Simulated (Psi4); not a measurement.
# U-wB97X/aug-cc-pVDZ run of C2H3S (SMILES C[C]=S)

What is the vertical ionisation energy of C2H3S at U-wB97X/aug-cc-pVDZ? 

Program for the calculation: Psi4 1.11.

1 further run of the same task is left out (set aside as unsound or not needed).

**1. The structure to begin with**

C2H3S: 6 atoms, total charge 0, spin state doublet. SMILES: `C[C]=S`. The shape is that of a GFN2-xTB optimisation.

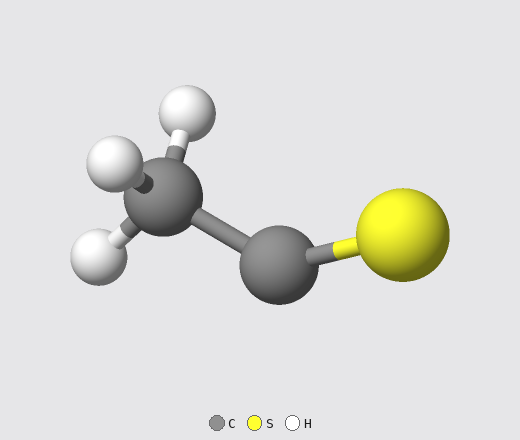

The structure, seen from a chosen angle (carbon grey, sulfur yellow, hydrogen white).

**2. Energy and gradient at U-wB97X/aug-cc-pVDZ**

c2h3s.json

```json
{
 "schema_name": "qcschema_input",
 "schema_version": 1,
 "molecule": {
  "schema_name": "qcschema_molecule",
  "schema_version": 2,
  "symbols": ["C", "C", "S", "H", "H", "H"],
  "geometry": [-0.65456334, 0.58547495, -0.44125105, 0.39092764, -1.68215861, 0.72459659, 2.98506808, -2.45343143, 1.96119557, -2.62080447, 0.30375458, -0.98840235, 0.4416101, 1.0673929, -2.12259707, -0.54223801, 2.17896761, 0.86645833],
  "molecular_charge": 0,
  "molecular_multiplicity": 2,
  "fix_symmetry": "c1",
  "fix_com": true,
  "fix_orientation": true
 },
 "driver": "gradient",
 "model": {
  "method": "wb97x",
  "basis": "aug-cc-pVDZ"
 },
 "keywords": {
  "reference": "uks",
  "puream": true,
  "e_convergence": 1e-09,
  "d_convergence": 1e-08,
  "scf_type": "pk",
  "dft_radial_points": 99,
  "dft_spherical_points": 590,
  "maxiter": 200
 }
}
```

Command:

```bash
$ psi4 --qcschema c2h3s.json -n 1 --memory 1600MB
```

stdout:

```text
[...]
  Running in c1 symmetry.
[...]
  Nuclear repulsion =   85.236476514328089
[...]
  Multiplicity = 2
[...]
  Nalpha       = 16
  Nbeta        = 15
[...]
    Number of basis functions: 100
[...]
   @UKS iter   1:  -475.97139306341518   -4.37558e-01   5.02114e-03 DIIS/ADIIS
[...]
   @UKS iter  17:  -476.11348813972012   -2.44427e-12   5.75888e-09 DIIS
[...]
   @S^2 Observed:                7.594132370E-01
[...]
    Orbital Energies [Eh]
    ---------------------
    Alpha Occupied:
       1A    -88.872240     2A    -10.351820     3A    -10.300077
       4A     -8.047126     5A     -6.008013     6A     -6.005949
       7A     -6.002988     8A     -0.966688     9A     -0.866556
      10A     -0.651540    11A     -0.565993    12A     -0.562002
      13A     -0.524211    14A     -0.429414    15A     -0.411450
      16A     -0.288008
    Alpha Virtual:
      17A      0.000686    18A      0.039702    19A      0.062941
      20A      0.063738    21A      0.079845    22A      0.093772
      23A      0.137444    24A      0.139025    25A      0.141371
[...]
  @UKS Final Energy:  -476.11348813972012
   => Energetics <=
    Nuclear Repulsion Energy =             85.2364765143280891
    One-Electron Energy =                -822.7217579775456215
    Two-Electron Energy =                 289.0795146804841806
    DFT Exchange-Correlation Energy =     -27.7077213569867098
    Empirical Dispersion Energy =           0.0000000000000000
    VV10 Nonlocal Energy =                  0.0000000000000000
    Total Energy =                       -476.1134881397201184
[...]
 Multipole Moments:
 ------------------------------------------------------------------------------------
     Multipole            Electronic (a.u.)      Nuclear  (a.u.)        Total (a.u.)
 ------------------------------------------------------------------------------------
 L = 1.  Multiply by 2.5417464519 to convert [e a0] to [Debye]
 Dipole X            :        -43.8326651           43.4578427           -0.3748224
 Dipole Y            :         42.9652514          -42.2848897            0.6803616
 Dipole Z            :        -31.2124163           30.8346613           -0.3777551
 Magnitude           :                                                    0.8637608
[...]
  -Total Gradient:
     Atom            X                  Y                   Z
    ------   -----------------  -----------------  -----------------
       1        0.008317879821    -0.004291329316     0.003860449559
       2       -0.007403388157     0.008834682686    -0.005412261484
       3       -0.001363618707     0.001778418398    -0.001288725024
       4        0.004723473556    -0.001113482358     0.002063315112
       5       -0.003340142488    -0.001184419186     0.004238593496
       6       -0.001036637114    -0.003988596553    -0.003521303133
[...]
```

The result, in JSON:

```text
{
 "driver": "gradient",
 "model": {
  "method": "wb97x",
  "basis": "aug-cc-pVDZ"
 },
 "success": true,
 "return_result": [0.008317879821364647, -0.004291329316383215, 0.0038604495585597663, -0.007403388157400159, 0.008834682685700923, -0.005412261484418826, -0.0013636187069738792, 0.0017784183983505647, -0.0012887250244975473, 0.004723473556217411, -0.0011134823576503076, 0.0020633151115650727, -0.0033401424883079955, -0.0011844191859218048, 0.004238593496059706, -0.0010366371141650888, -0.003988596552587209, -0.003521303132740905],
 "properties": {
  "calcinfo_nbasis": 100,
  "calcinfo_nmo": 100,
  "calcinfo_nalpha": 16,
  "calcinfo_nbeta": 15,
  "calcinfo_natom": 6,
  "nuclear_repulsion_energy": 85.23647651432809,
  "return_energy": -476.1134881397201,
  "return_gradient": [0.008317879821364647, -0.004291329316383215, 0.0038604495585597663, -0.007403388157400159, 0.008834682685700923, -0.005412261484418826, -0.0013636187069738792, 0.0017784183983505647, -0.0012887250244975473, 0.004723473556217411, -0.0011134823576503076, 0.0020633151115650727, -0.0033401424883079955, -0.0011844191859218048, 0.004238593496059706, -0.0010366371141650888, -0.003988596552587209, -0.003521303132740905],
  "scf_one_electron_energy": -822.7217579775456,
  "scf_two_electron_energy": 289.0795146804842,
  "scf_xc_energy": -27.70772135698671,
  "scf_dipole_moment": [-0.37482241420480733, 0.6803616469398648, -0.37775506780117496],
  "scf_total_energy": -476.1134881397201,
  "scf_total_gradient": [0.008317879821364647, -0.004291329316383215, 0.0038604495585597663, -0.007403388157400159, 0.008834682685700923, -0.005412261484418826, -0.0013636187069738792, 0.0017784183983505647, -0.0012887250244975473, 0.004723473556217411, -0.0011134823576503076, 0.0020633151115650727, -0.0033401424883079955, -0.0011844191859218048, 0.004238593496059706, -0.0010366371141650888, -0.003988596552587209, -0.003521303132740905],
  "scf_iterations": 17
 }
}
```

Wall time 83 s (1 thread of Intel Xeon Platinum 8375C at 2.90GHz (Ice Lake), shared host); peak memory 0.91 GiB.

**3. The singlet cation: a single-point energy at wB97X/aug-cc-pVDZ**

calc.py

```python
import psi4

psi4.set_memory(1600000000)
psi4.set_num_threads(1)
psi4.core.set_output_file('c2h3s.out', False)

geom = psi4.geometry("""
1 1
C
C 1 1.458305
S 2 1.574567 1 136.04332
H 1 1.090265 2 111.21647 3 -177.48145
H 1 1.092308 4 108.80891 2 120.80527
H 1 1.092458 4 109.0075 5 117.39982
symmetry c1
""")

psi4.set_options({
    'basis': 'aug-cc-pVDZ',
    'puream': True,
    'e_convergence': 1e-09,
    'd_convergence': 1e-08,
    'scf_type': 'pk',
    'dft_radial_points': 99,
    'dft_spherical_points': 590,
})

result, w = psi4.energy('WB97X', molecule=geom, return_wfn=True)
psi4.oeprop(w, 'LOWDIN_CHARGES', 'WIBERG_LOWDIN_INDICES', 'MULLIKEN_CHARGES')
print(f'total energy {result:.8f} hartree = {result * 27.211386:.5f} eV')
```

Command:

```bash
$ python calc.py
```

c2h3s.out:

```text
[...]
  Running in c1 symmetry.
[...]
  Nuclear repulsion =   85.236471033172947
[...]
  Multiplicity = 1
[...]
  Nalpha       = 15
  Nbeta        = 15
[...]
    Number of basis functions: 100
[...]
   @RKS iter   1:  -475.72113598945191   -1.87301e-01   4.19565e-03 DIIS/ADIIS
[...]
   @RKS iter  12:  -475.82006110028601   -5.11591e-12   3.99036e-09 DIIS
[...]
    Orbital Energies [Eh]
    ---------------------
    Doubly Occupied:
       1A    -89.188960     2A    -10.673160     3A    -10.532543
       4A     -8.358837     5A     -6.320754     6A     -6.315785
       7A     -6.315304     8A     -1.235969     9A     -1.116150
      10A     -0.893411    11A     -0.794665    12A     -0.789830
      13A     -0.780968    14A     -0.673729    15A     -0.669158
[...]
  @RKS Final Energy:  -475.82006110028601
   => Energetics <=
    Nuclear Repulsion Energy =             85.2364710331729469
    One-Electron Energy =                -814.1792681460595986
    Two-Electron Energy =                 280.6533186640234021
    DFT Exchange-Correlation Energy =     -27.5305826514227903
    Empirical Dispersion Energy =           0.0000000000000000
    VV10 Nonlocal Energy =                  0.0000000000000000
    Total Energy =                       -475.8200611002860114
[...]
 Multipole Moments:
 ------------------------------------------------------------------------------------
     Multipole            Electronic (a.u.)      Nuclear  (a.u.)        Total (a.u.)
 ------------------------------------------------------------------------------------
 L = 1.  Multiply by 2.5417464519 to convert [e a0] to [Debye]
 Dipole X            :          0.0066112           -0.0103171           -0.0037058
 Dipole Y            :         -1.4945051            1.6243858            0.1298807
 Dipole Z            :          5.0040198           -5.7738271           -0.7698073
 Magnitude           :                                                    0.7806959
[...]
  Mulliken Charges: (a.u.)
   Center  Symbol    Alpha    Beta     Spin     Total
       1     C     2.68288  2.68288  0.00000  0.63424
       2     C     3.06894  3.06894  0.00000 -0.13789
       3     S     7.74735  7.74735  0.00000  0.50530
       4     H     0.52916  0.52916  0.00000 -0.05832
       5     H     0.48360  0.48360  0.00000  0.03280
       6     H     0.48807  0.48807  0.00000  0.02387
   Total alpha = 15.00000, Total beta = 15.00000, Total charge =  1.00000
  Lowdin Charges: (a.u.)
   Center  Symbol    Alpha    Beta     Spin     Total
[...]
```

Standard output:

```text
total energy -475.82006110 hartree = -12947.72335 eV
```

Wall time 34 s (1 thread of Intel Xeon Platinum 8375C at 2.90GHz (Ice Lake), shared host); peak memory 0.91 GiB.

**4. What came out**

At U-wB97X/aug-cc-pVDZ:

```
                                          quantity          value
                       doublet C2H3S: total energy  -476.11349 Eh
                      doublet C2H3S: dipole moment         2.20 D
 doublet C2H3S: HOMO energy (highest over α and β)       -7.84 eV
  doublet C2H3S: LUMO energy (lowest over α and β)        0.02 eV
                               doublet C2H3S: ⟨S²⟩          0.759
           doublet C2H3S: largest force on an atom     0.655 eV/Å
                      singlet cation: total energy  -475.82006 Eh
                       singlet cation: HOMO energy      -18.21 eV
                       singlet cation: LUMO energy       -8.07 eV
                     singlet cation: HOMO–LUMO gap       10.14 eV
vertical ionisation energy (to the singlet cation)       7.985 eV
```

What this shows: Removing an electron at fixed nuclei costs 7.98 eV (770 kJ/mol). The largest force (doublet C2H3S) is 0.65 eV/Å: the shape isn't a stationary point for this species at this level. Only the singlet of the ionised species was computed; a triplet could lie lower.
